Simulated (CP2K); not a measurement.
# CH7FOSiSn (SMILES FC([SiH3])[O][SnH3]) at PM6

What is the energy difference between two shapes of CH7FOSiSn at PM6? 

Program for the calculation: CP2K 2026.2.

7 further runs of the same task are left out: 2 that didn't finish, 5 set aside as unsound or not needed.

### 1 The structure to begin with

CH7FOSiSn: 12 atoms, total charge 0, spin state singlet. SMILES: `FC([SiH3])[O][SnH3]`. Geometry: a rough force-field guess. This is one conformer, not always the lowest.

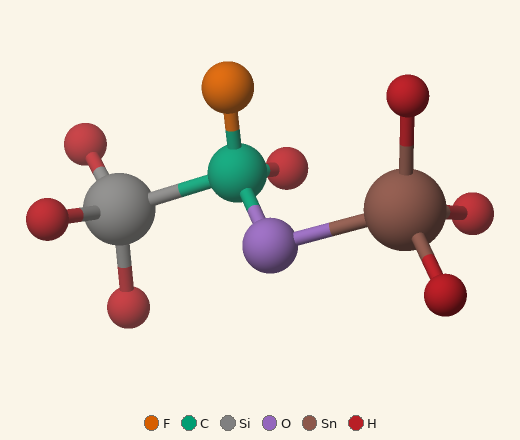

Viewed from a chosen angle; fluorine orange, carbon teal, silicon grey, oxygen purple, tin brown, hydrogen red.

### 2 Energy and gradient at PM6

Input file molecule.xyz:

```xyz
12

F     -1.621500     0.037400     0.061200
C     -0.365300    -0.277700     0.325600
Si    -0.195400    -0.409600     2.162900
O      0.595500     0.716300    -0.153600
Sn     0.515300     0.619700    -2.160700
H     -0.134900    -1.256500    -0.111000
H      1.247700    -0.793700     2.496300
H     -1.047400    -1.414800     2.687300
H     -0.461900     0.903200     2.841200
H      1.644400     1.806600    -2.753200
H     -1.105700     0.981800    -2.714200
H      1.006200    -0.967800    -2.647900
```

Input file job.inp:

```
&global
 project_name job
 run_type ENERGY_FORCE
 print_level MEDIUM
&end

&force_eval
 method QUICKSTEP
 &dft
  &qs
   method PM6
   eps_default 1.0E-10
   &se
    &coulomb
     cutoff [angstrom] 50
     rc_range [angstrom] 0
    &end
    &exchange
     cutoff [angstrom] 50
     rc_range [angstrom] 0
    &end
   &end
  &end
  &poisson
   periodic NONE
   poisson_solver ANALYTIC
  &end
  &scf
   scf_guess ATOMIC
   eps_scf 1.0E-06
   max_scf 150
   added_mos 2
   &diagonalization
    algorithm STANDARD
   &end
   &mixing
    method DIRECT_P_MIXING
    alpha 0.4
   &end
  &end
  &print
   &moments
    periodic F
    reference COM
    max_moment 1
   &end
   &mo ON
    energies T
    occupation_numbers T
    ndigits 6
    &each
     qs_scf 0
    &end
    add_last NUMERIC
   &end
   &hirshfeld OFF
   &end
  &end
 &end
 &subsys
  &cell
   abc 13.3 13.2 15.6
   periodic NONE
  &end
  &topology
   coord_file_name molecule.xyz
   coord_file_format XYZ
   &center_coordinates
   &end
  &end
 &end
 &print
  &forces ON
  &end
 &end
&end
```

Command:

```console
$ OMP_NUM_THREADS=1 cp2k.psmp job.inp > job.out
```

The log of the run:

```text
CP2K| version string:                                       CP2K version 2026.2
[...]
 GLOBAL| Method name                                                        CP2K
[...]
 GLOBAL| Run type                                                   ENERGY_FORCE
[...]
                             - Atoms:                                         12
[...]
                             - Spherical basis functions:                     32
[...]
 Number of electrons:                                                         32
[...]
     1 P_Mix/Diag. 0.40E+00    0.0     0.78184980       -34.9442452655 -3.49E+01
[...]
    19 DIIS/Diag.  0.42E-06    0.0     0.00000061       -41.3486711845 -8.28E-12
  *** SCF run converged in    19 steps ***
  Core-core repulsion energy [eV]:                           2248.40645593781255
  Core Hamiltonian energy [eV]:                             -1828.68731035367568
  Two-electron integral energy [eV]:                        -3089.74741828696233
  Electronic energy [eV]:                                   -3373.56101949715685
  Total energy [eV]:                                        -1125.15456355934407
  Atomic reference energy [eV]:                              1123.44174815492602
  Heat of formation [kcal/mol]:                               -39.49846469025066
[...]
 SE_DIPOLE| Moment [Debye]         -0.25845431       1.53491868       2.10070297
 SE_DIPOLE| Derivative [a.u.]       0.00000000       0.00000000       0.00000000
 ENERGY| Total FORCE_EVAL ( QS ) energy [hartree]            -41.348671184478199
 FORCES| Atomic forces [hartree/bohr]
 FORCES|   Atom     x               y               z               |f|
 FORCES|      1 -3.21650066E-02  2.09414494E-02 -2.59708600E-02   4.63423945E-02
 FORCES|      2  5.81225655E-02  7.98047656E-03  8.31146126E-03   5.92537004E-02
 FORCES|      3  3.66698150E-02  2.06972084E-02  4.98612407E-02   6.52624938E-02
 FORCES|      4 -3.94920043E-02 -2.55570413E-02  1.39465524E-02   4.90641120E-02
 FORCES|      5  1.44765453E-03  1.20810518E-02 -5.76159945E-02   5.88867586E-02
 FORCES|      6  1.32433020E-03 -1.32137662E-02 -1.41704552E-02   1.94205888E-02
 FORCES|      7 -1.33622463E-02  1.50151295E-03 -5.38067947E-03   1.44829513E-02
 FORCES|      8 -1.41039749E-02 -1.49278932E-02  3.16334364E-03   2.07790963E-02
 FORCES|      9 -1.35975731E-03 -5.63629533E-03 -3.34501524E-03   6.69372034E-03
 FORCES|     10 -1.10087138E-02 -1.13182079E-02  1.09923432E-02   1.92386387E-02
 FORCES|     11  1.80740569E-02 -4.21993004E-03  1.11820444E-02   2.16683515E-02
 FORCES|     12 -4.14671896E-03  1.16714349E-02  9.02601884E-03   1.53260134E-02
 FORCES| Sum     2.32452946E-15  1.66533454E-16 -8.88178420E-16
[...]
```

It took 0.28 s on 1 thread of Arm Neoverse V1, shared host.

### 3 The distorted shape

Input file molecule.xyz:

```xyz
12

F     -1.675966     0.055874     0.051039
C     -0.339895    -0.263723     0.325728
Si    -0.181740    -0.387306     2.180871
O      0.575035     0.723957    -0.169079
Sn     0.519246     0.592785    -2.165790
H     -0.152478    -1.256717    -0.102214
H      1.244896    -0.795332     2.481962
H     -1.059173    -1.399695     2.650419
H     -0.454118     0.916240     2.819743
H      1.657923     1.831749    -2.739582
H     -1.109457     0.972600    -2.702519
H      1.003628    -0.966829    -2.648238
```

Input file mol.inp:

```
&GLOBAL
    PROJECT_NAME mol
    RUN_TYPE ENERGY_FORCE
    PRINT_LEVEL MEDIUM
&END GLOBAL
&FORCE_EVAL
    METHOD Quickstep
    &DFT
        CHARGE 0
        MULTIPLICITY 1
        &QS
            METHOD PM6
            EPS_DEFAULT 1.0E-10
            &SE
                &COULOMB
                    CUTOFF [angstrom] 50
                    RC_RANGE [angstrom] 0
                &END COULOMB
                &EXCHANGE
                    CUTOFF [angstrom] 50
                    RC_RANGE [angstrom] 0
                &END EXCHANGE
            &END SE
        &END QS
        &POISSON
            PERIODIC NONE
            POISSON_SOLVER ANALYTIC
        &END POISSON
        &SCF
            SCF_GUESS ATOMIC
            EPS_SCF 1.0E-06
            MAX_SCF 150
            ADDED_MOS 2
            &DIAGONALIZATION
                ALGORITHM STANDARD
            &END DIAGONALIZATION
            &MIXING
                METHOD DIRECT_P_MIXING
                ALPHA 0.4
            &END MIXING
        &END SCF
        &PRINT
            &MOMENTS
                PERIODIC F
                REFERENCE COM
                MAX_MOMENT 1
            &END MOMENTS
            &MO ON
                ENERGIES T
                OCCUPATION_NUMBERS T
                NDIGITS 6
                &EACH
                    QS_SCF 0
                &END EACH
                ADD_LAST NUMERIC
            &END MO
            &HIRSHFELD OFF
            &END HIRSHFELD
        &END PRINT
    &END DFT
    &SUBSYS
        &CELL
            ABC [angstrom] 13.3 13.2 15.6
            PERIODIC NONE
        &END CELL
        &TOPOLOGY
            COORD_FILE_NAME molecule.xyz
            COORD_FILE_FORMAT XYZ
            &CENTER_COORDINATES
            &END CENTER_COORDINATES
        &END TOPOLOGY
    &END SUBSYS
    &PRINT
        &FORCES ON
        &END FORCES
    &END PRINT
&END FORCE_EVAL
```

Command:

```console
$ OMP_NUM_THREADS=1 cp2k.psmp mol.inp > mol.out
```

The log of the run:

```text
CP2K| version string:                                       CP2K version 2026.2
[...]
 GLOBAL| Method name                                                        CP2K
[...]
 GLOBAL| Run type                                                   ENERGY_FORCE
[...]
                             - Atoms:                                         12
[...]
                             - Spherical basis functions:                     32
[...]
 Number of electrons:                                                         32
[...]
     1 P_Mix/Diag. 0.40E+00    0.0     0.77463371       -34.9809392673 -3.50E+01
[...]
    21 DIIS/Diag.  0.20E-06    0.0     0.00000037       -41.3532770620 -2.45E-12
  *** SCF run converged in    21 steps ***
  Core-core repulsion energy [eV]:                           2236.79850702098975
  Core Hamiltonian energy [eV]:                             -1829.90153567180437
  Two-electron integral energy [eV]:                        -3064.35373441986167
  Electronic energy [eV]:                                   -3362.07840288173475
  Total energy [eV]:                                        -1125.27989586074523
  Atomic reference energy [eV]:                              1123.44174815492602
  Heat of formation [kcal/mol]:                               -42.38869645058816
[...]
 SE_DIPOLE| Moment [Debye]         -0.71891944       1.60984625       1.91466045
 SE_DIPOLE| Derivative [a.u.]       0.00000000       0.00000000       0.00000000
 ENERGY| Total FORCE_EVAL ( QS ) energy [hartree]            -41.353277062005404
 FORCES| Atomic forces [hartree/bohr]
 FORCES|   Atom     x               y               z               |f|
 FORCES|      1  2.41687230E-02  5.59168307E-03 -1.09124615E-02   2.71012160E-02
 FORCES|      2  2.03773426E-03  1.67341281E-02  5.31977399E-03   1.76771999E-02
 FORCES|      3  2.82781064E-02  1.47729271E-02  3.13605550E-02   4.47367309E-02
 FORCES|      4 -3.45865567E-02 -2.33525331E-02  1.51773811E-02   4.44063464E-02
 FORCES|      5  2.54176669E-03  3.21359404E-02 -6.15130088E-02   6.94480345E-02
 FORCES|      6  3.23010648E-04 -9.89608983E-03 -1.33239495E-02   1.66001373E-02
 FORCES|      7 -9.29367942E-03  1.25444470E-03 -2.71234726E-03   9.76232228E-03
 FORCES|      8 -1.32682972E-02 -1.41356862E-02  4.75720636E-03   1.99623733E-02
 FORCES|      9 -1.72613223E-03  9.60375870E-05  1.55024046E-03   2.32206830E-03
 FORCES|     10 -1.76388236E-02 -1.99646012E-02  1.33983740E-02   2.98199568E-02
 FORCES|     11  1.99234487E-02 -5.17749178E-03  1.05938227E-02   2.31512270E-02
 FORCES|     12 -7.59300631E-04  1.94124113E-03  6.30441353E-03   6.64007413E-03
 FORCES| Sum    -1.04083409E-16  4.99600361E-16  2.91433544E-16
[...]
```

Wall time 0.3 s (1 thread of Arm Neoverse V1, shared host).

### 4 Results

Level: PM6.

| quantity | value |
| --- | --- |
| first shape: total energy | -41.34867 Eh |
| first shape: dipole moment | 2.61 D |
| first shape: HOMO energy | -10.02 eV |
| first shape: LUMO energy | 0.26 eV |
| first shape: HOMO–LUMO gap | 10.28 eV |
| first shape: heat of formation at this unrelaxed shape | -39.5 kcal/mol |
| first shape: largest force on an atom | 3.356 eV/Å |
| distorted shape: total energy | -41.35328 Eh |
| distorted shape: dipole moment | 2.60 D |
| distorted shape: HOMO energy | -10.00 eV |
| distorted shape: LUMO energy | 0.27 eV |
| distorted shape: HOMO–LUMO gap | 10.28 eV |
| distorted shape: heat of formation at this unrelaxed shape | -42.4 kcal/mol |
| distorted shape: largest force on an atom | 3.571 eV/Å |
| energy change with the atoms displaced | -0.125 eV |

With the atoms displaced the energy falls by 0.13 eV (12.1 kJ/mol). The first shape isn't relaxed at this level, so the change isn't measured from a minimum. The largest force (first shape) is 3.36 eV/Å: the shape isn't a stationary point for this species at this level.
